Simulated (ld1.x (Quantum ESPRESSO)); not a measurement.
**Pseudopotential generation for Zn: ultrasoft, PBE**

Do these settings give a usable potential? It is generated, then checked for transferability, scattering, ghosts and hardness.

The numbers are computed with ld1.x (Quantum ESPRESSO) 7.5 (PBE, scalar-relativistic, spin-unpolarised reference atom).

## Step 1: The design

The settings as typed:

* element: zinc (Zn, Z = 30)
* type: ultrasoft
* frozen core: [Ne]
* valence charge: 20
* reference configuration: 3s2 3p6 3d10 4s2 4p0
* partial waves: 3s (bound): rcut 1.00, rcutus 1.15 bohr; 4s (bound): rcut 1.00, rcutus 1.15 bohr; 3p (bound): rcut 1.05, rcutus 1.30 bohr; 4p (bound, empty): rcut 1.05, rcutus 1.30 bohr; 3d (bound): rcut 1.30, rcutus 1.40 bohr; 3d channel at 0.05 Ry: rcut 1.30, rcutus 1.40 bohr
* local potential: all-electron potential smoothed inside 0.95 bohr (lloc = -1)
* core correction: a·sin(br)/r model core inside 0.55 bohr
* augmentation charge: PSQ, inside the norm-conserving radii

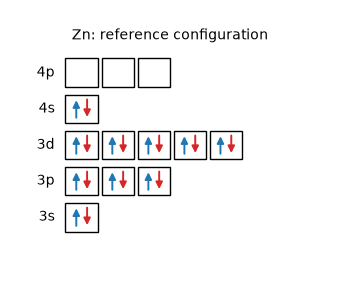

The outer shells as boxes. The arrows follow Hund's rule for the drawing; the calculation itself is spin-unpolarised.

## Step 2: Generating the potential

Input file Zn.in:

```
 &input
   title='Zn', zed=30., rel=1, dft='PBE', iswitch=3,
   config='[Ar] 3d10 4s2 4p0',
   nld=3, rlderiv=1.55, eminld=-11.0, emaxld=5.0, deld=0.04
 /
 &inputp
   pseudotype=3, tm=.true., lloc=-1, rcloc=0.95,
   nlcc=.true., rcore=0.55,
   which_augfun='PSQ', rmatch_augfun_nc=.true.,
   file_pseudopw='Zn.UPF', file_wfcaegen='ae.wfc', file_wfcncgen='nc.wfc', file_beta='beta', file_chi='chi', file_wfcusgen='us.wfc'
 /
6
3S  1  0   2.00   0.00  1.00  1.15  0.0
4S  2  0   2.00   0.00  1.00  1.15  0.0
3P  2  1   6.00   0.00  1.05  1.30  0.0
4P  3  1   0.00   0.00  1.05  1.30  0.0
3D  3  2  10.00   0.00  1.30  1.40  0.0
3D  3  2   0.00   0.05  1.30  1.40  0.0
 &test
   configts(1)='3s2 3p6 3d10 4s2 4p0'
 /
```

Launch:

```sh
$ ld1.x < Zn.in > Zn.out
```

Output in Zn.out (without the banner and most projector matrices):

```text
     Program LD1 v.7.5
     --------------------------- All-electron run ----------------------------

     Zn
     scalar relativistic calculation

     atomic number is 30.00
     dft =PBE   lsd =0 sic =0 latt =0  beta=0.20 tr2=1.0E-14
     Exchange-correlation= PBE
                           (   1   4   3   4   0   0   0)
     mesh =1201 r(mesh) =  99.36527 a.u. xmin = -7.00 dx = 0.01250
     1 Ry =  13.60569312 eV, c = 137.03599908

     n l     nl                  e(Ry)          e(Ha)          e(eV)
     1 0     1S 1( 2.00)      -700.1289      -350.0645     -9525.7391
     2 0     2S 1( 2.00)       -85.1358       -42.5679     -1158.3320
     2 1     2P 1( 6.00)       -73.7947       -36.8974     -1004.0284
     3 0     3S 1( 2.00)        -9.4984        -4.7492      -129.2320
     3 1     3P 1( 6.00)        -6.1299        -3.0650       -83.4022
     3 2     3D 1(10.00)        -0.7453        -0.3726       -10.1401
     4 0     4S 1( 2.00)        -0.4394        -0.2197        -5.9784
     4 1     4P 1( 0.00)        -0.0820        -0.0410        -1.1157

     final scf error:  2.0E-15 reached in  27 iterations

     Etot =   -3592.040867 Ry,   -1796.020433 Ha,  -48872.205716 eV

     Ekin =    3649.231452 Ry,    1824.615726 Ha,   49650.323265 eV
     Encl =   -8655.752198 Ry,   -4327.876099 Ha, -117767.508157 eV
     Eh   =    1557.506062 Ry,     778.753031 Ha,   21190.949512 eV
     Exc  =    -143.026182 Ry,     -71.513091 Ha,   -1945.970336 eV

     normalization and overlap integrals

     s(1S/1S) =  1.000000  <r> =   0.0503  <r2> =    0.0034  r(max) =   0.0329
     s(2S/2S) =  1.000000  <r> =   0.2262  <r2> =    0.0604  r(max) =   0.1894
     s(2P/2P) =  1.000000  <r> =   0.1983  <r2> =    0.0482  r(max) =   0.1513
     s(3S/3S) =  1.000000  <r> =   0.6810  <r2> =    0.5360  r(max) =   0.5908
     s(3P/3P) =  1.000000  <r> =   0.7133  <r2> =    0.6015  r(max) =   0.5908
     s(3D/3D) =  1.000000  <r> =   0.9115  <r2> =    1.1324  r(max) =   0.5691
     s(4S/4S) =  1.000000  <r> =   2.6547  <r2> =    8.2934  r(max) =   2.0882
     s(4P/4P) =  1.000000  <r> =   4.3426  <r2> =   23.2889  r(max) =   3.0765

     ------------------------ End of All-electron run ------------------------

     --------------------- Generating US pseudopotential ---------------------

      Generating local potential from pseudized AE potential:
      Matching radius rcloc =   0.9500

      Local pseudo, rcloc= 0.950 Estimated cut-off energy=    27.63 Ry

      Computing core charge for nlcc:

       r > 0.56 : true rho core
       r < 0.56 : rho core = a sin(br)/r    a=   2.75  b=   5.11

      Integrated core pseudo-charge :   0.35
      Wfc-us  3S rcutus= 1.160  Estimated cut-off energy=    40.43 Ry
      Wfc-us  4S rcutus= 1.160  Estimated cut-off energy=    82.77 Ry
      Wfc-us  3P rcutus= 1.315  Estimated cut-off energy=    49.53 Ry
      Wfc-us  4P rcutus= 1.315  Estimated cut-off energy=    93.70 Ry
      Wfc-us  3D rcutus= 1.417  Estimated cut-off energy=    58.20 Ry
      Wfc-us  3D rcutus= 1.417  Estimated cut-off energy=    73.37 Ry

     Q pseudized with Bessel functions
     Expected ecutrho=     307.0831 due to l1=  1   l2=  2

     ------------------- End of pseudopotential generation -------------------

     [... the all-electron block is printed once more ...]


     Computing logarithmic derivative in   1.55671
     Computing logarithmic derivative in   1.55671
     Computing the partial wave expansion
     R is outside the sphere for l=    0 j= 0.00
     R is outside the sphere for l=    0 j= 0.00
     R is outside the sphere for l=    1 j= 0.00
     R is outside the sphere for l=    1 j= 0.00
     R is outside the sphere for l=    2 j= 0.00
     R is outside the sphere for l=    2 j= 0.00

     ---------------------- Testing the pseudopotential ----------------------

     Zn
     scalar relativistic calculation

     atomic number is 30.00   valence charge is 20.00
     dft =PBE   lsd =0 sic =0 latt =0  beta=0.20 tr2=1.0E-14
     mesh =1201 r(mesh) =  99.36527 xmin = -7.00 dx = 0.01250

     n l     nl             e AE (Ry)        e PS (Ry)    De AE-PS (Ry)
     1 0     3S   1( 2.00)       -9.49837       -9.49830       -0.00007
     2 1     3P   1( 6.00)       -6.12995       -6.12988       -0.00006
     3 2     3D   1(10.00)       -0.74529       -0.74523       -0.00006
     2 0     4S   1( 2.00)       -0.43941       -0.43939       -0.00001
     3 1     4P   1( 0.00)       -0.08200       -0.08199       -0.00001

     eps = 6.1E-16  iter =  9

     Etot =   -3592.040867 Ry,   -1796.020433 Ha,  -48872.205716 eV
     Etotps =  -488.510851 Ry,    -244.255426 Ha,   -6646.528730 eV

     Ekin =      84.849576 Ry,      42.424788 Ha,    1154.437289 eV
     Encl =   -1137.798106 Ry,    -568.899053 Ha,  -15480.531864 eV
     Ehrt =     437.058145 Ry,     218.529073 Ha,    5946.478999 eV
     Ecxc =     -46.519595 Ry,     -23.259798 Ha,    -632.931336 eV
     (Ecc =      -0.490216 Ry,      -0.245108 Ha,      -6.669733 eV)
     Epseu=     173.899129 Ry,      86.949564 Ha,    2366.018181 eV

     ---------------------- End of pseudopotential test ----------------------
```

Run time: 1.2 s. Hardware: 1 thread of Neoverse-V1, shared host. This counts the later configuration tests of the new file too.

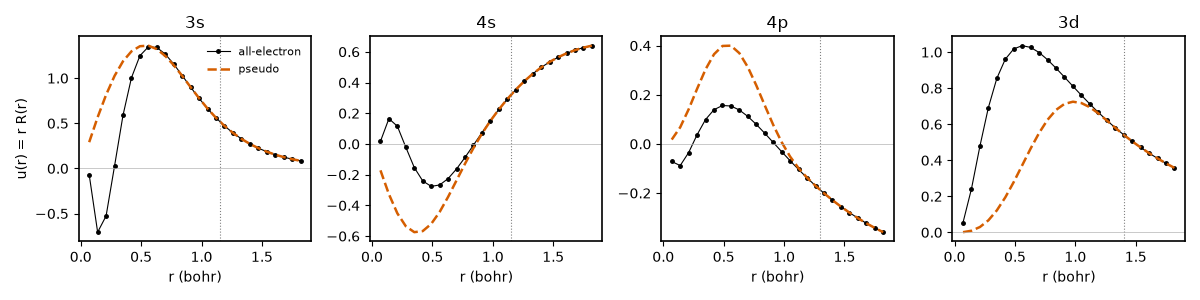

All-electron and pseudo partial waves (3s, 4s, 4p, 3d), with the matching radii dotted. The curves join 26 sampled radii, too few to resolve the innermost nodes.

## Step 3: Testing the new file in other configurations

Input file Zn.test.in:

```
 &input
   title='Zn', zed=30., rel=1, dft='PBE', iswitch=2,
   config='[Ar] 3d10 4s2 4p0'
 /
 &test
   file_pseudo='Zn.UPF', nconf=8,
   configts(1)='3s2 3p6 3d10 4s2 4p0',
   configts(2)='3s2 3p6 3d10 4s1 4p0',
   configts(3)='3s2 3p6 3d10 4s0 4p0',
   configts(4)='3s2 3p6 3d9 4s0 4p0',
   configts(5)='3s2 3p6 3d9 4s2 4p0',
   configts(6)='3s2 3p6 3d9 4s2 4p1',
   configts(7)='3s1 3p6 3d10 4s2 4p0',
   configts(8)='3s2 3p6 3d10 4s1 4p1'
 /
```

Launch:

```sh
$ ld1.x < Zn.test.in > Zn.test.out
```

Zn.test.out, the pseudopotential blocks:

```text
     ---------------------- Testing the pseudopotential ----------------------

     Zn
     scalar relativistic calculation

     atomic number is 30.00   valence charge is 20.00
     dft =PBE   lsd =0 sic =0 latt =0  beta=0.20 tr2=1.0E-14
     mesh =1201 r(mesh) =  99.36527 xmin = -7.00 dx = 0.01250

     n l     nl             e AE (Ry)        e PS (Ry)    De AE-PS (Ry)
     1 0     3S   1( 2.00)       -9.49837       -9.49830       -0.00007
     2 1     3P   1( 6.00)       -6.12995       -6.12988       -0.00006
     3 2     3D   1(10.00)       -0.74529       -0.74523       -0.00006
     2 0     4S   1( 2.00)       -0.43941       -0.43939       -0.00001
     3 1     4P   1( 0.00)       -0.08200       -0.08199       -0.00001

     eps = 6.1E-16  iter =  9

     Etot =   -3592.040867 Ry,   -1796.020433 Ha,  -48872.205716 eV
     Etotps =  -488.510851 Ry,    -244.255426 Ha,   -6646.528730 eV

     Ekin =      84.849576 Ry,      42.424788 Ha,    1154.437289 eV
     Encl =   -1137.798106 Ry,    -568.899053 Ha,  -15480.531864 eV
     Ehrt =     437.058145 Ry,     218.529073 Ha,    5946.478999 eV
     Ecxc =     -46.519595 Ry,     -23.259798 Ha,    -632.931336 eV
     (Ecc =      -0.490216 Ry,      -0.245108 Ha,      -6.669733 eV)
     Epseu=     173.899129 Ry,      86.949564 Ha,    2366.018181 eV

     ---------------------- End of pseudopotential test ----------------------

     ---------------------- Testing the pseudopotential ----------------------

     Zn
     [...]
     n l     nl             e AE (Ry)        e PS (Ry)    De AE-PS (Ry)
     1 0     3S   1( 2.00)      -10.20896      -10.20633       -0.00262
     2 1     3P   1( 6.00)       -6.84159       -6.83885       -0.00273
     3 2     3D   1(10.00)       -1.45234       -1.44854       -0.00380
     2 0     4S   1( 1.00)       -1.02881       -1.02823       -0.00058
     3 1     4P   1( 0.00)       -0.57164       -0.57196        0.00032

     eps = 3.4E-15  iter = 12

     Etot =   -3591.314101 Ry,   -1795.657050 Ha,  -48862.317563 eV
     Etotps =  -487.784209 Ry,    -243.892104 Ha,   -6636.642257 eV
     dEtot_ae =       0.726766 Ry
     dEtot_ps =       0.726642 Ry,   Delta E=       0.000123 Ry

     [...]
     ---------------------- End of pseudopotential test ----------------------

     ---------------------- Testing the pseudopotential ----------------------

     Zn
     [...]
     n l     nl             e AE (Ry)        e PS (Ry)    De AE-PS (Ry)
     1 0     3S   1( 2.00)      -11.03312      -11.02966       -0.00346
     2 1     3P   1( 6.00)       -7.66650       -7.66239       -0.00411
     3 2     3D   1(10.00)       -2.26787       -2.26173       -0.00615  !
     2 0     4S   1( 0.00)       -1.69262       -1.68996       -0.00265
     3 1     4P   1( 0.00)       -1.15083       -1.15307        0.00225

     eps = 6.5E-17  iter = 14

     Etot =   -3589.958585 Ry,   -1794.979293 Ha,  -48843.874834 eV
     Etotps =  -486.430016 Ry,    -243.215008 Ha,   -6618.217520 eV
     dEtot_ae =       2.082281 Ry
     dEtot_ps =       2.080836 Ry,   Delta E=       0.001446 Ry

     [...]
     ---------------------- End of pseudopotential test ----------------------
```

5 tests gave no usable energy difference (3s2 3p6 3d9 4s0 4p0; 3s2 3p6 3d9 4s2 4p0; 3s2 3p6 3d9 4s2 4p1; 3s1 3p6 3d10 4s2 4p0; others); the test run stopped with "negative rho".

Excitation and ionisation energies from 3s2 3p6 3d10 4s2 4p0, with the error of the potential.

| valence configuration | charge | ΔE all-electron (eV) | error AE − PS (meV) |
| --- | --- | --- | --- |
| 3s2 3p6 3d10 4s1 4p0 | +1 | 9.888 | +1.7 |
| 3s2 3p6 3d10 4s0 4p0 | +2 | 28.331 | +20 |

## Step 4: Logarithmic derivatives

Taken from the files of the generation run. The phase is arctan(r·u′/u) with u = r·R, unwrapped, with energies in Ry. A pole is an energy at which the radial function vanishes at the test radius. The pseudo phase is shifted by a multiple of π to meet the all-electron one at the reference energy. Levels narrower than the energy grid can be missing from the poles. Left out: p, where the overlap operator is not positive , so their phases aren't trusted. The last column is the largest difference on the grid between −1 and +1 Ry.

| channel | radius (bohr) | reference (Ry) | poles AE | poles PS | window around the reference with phases within 0.05 rad (Ry) | largest difference near zero (rad) |
| --- | --- | --- | --- | --- | --- | --- |
| s | 1.56 | -0.44 | -9.31 | -9.31 | the whole range | 0.000 |
| d | 1.56 | -0.75 | -0.03 | -0.03 | the whole range | 0.000 |

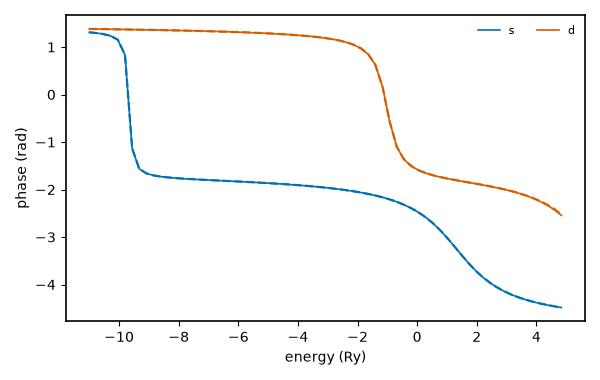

Phases by channel: all-electron solid, pseudo dashed.

## Step 5: Cutoff and ghost test in a Bessel basis

A separate test, outside the generator: the pseudo-atom's Hamiltonian at the reference potential is diagonalised in spherical Bessel functions j_l(qr) that vanish at 20 bohr, with q² up to the cutoff.

No cutoffs are read. The overlap operator is not positive in p (lowest eigenvalue -9.819), so the test is not defined there. The ghost test is not conclusive.

## Step 6: Summary of results

| quantity | value |
| --- | --- |
| cutoffs | not determined |
| bound ghosts | not determined |
| largest test error (AE − PS) | +20 meV, for 3s2 3p6 3d10 4s0 4p0 (5 tests unsolved) |
| largest phase difference near zero energy, channels read | 0.000 rad |
| lowest eigenvalue of the overlap (Bessel basis) | -9.819 (p) |
| density cutoff estimated by the generator | 307 Ry |

In words: The overlap operator is not positive definite in p, so a plane-wave run would break down once the basis is large enough. By total energies transferability is good where solved: the largest error is 20 meV on 28.3 eV, for 3s2 3p6 3d10 4s0 4p0. The test run broke off, so later configurations gave nothing; the verdict rests on few tests. No cutoffs are read. Ghosts could not be judged. Near zero energy the phases of the channels with partial waves that could be evaluated agree within 0.001 rad. These are tests on the free atom; a crystal test is still owed.
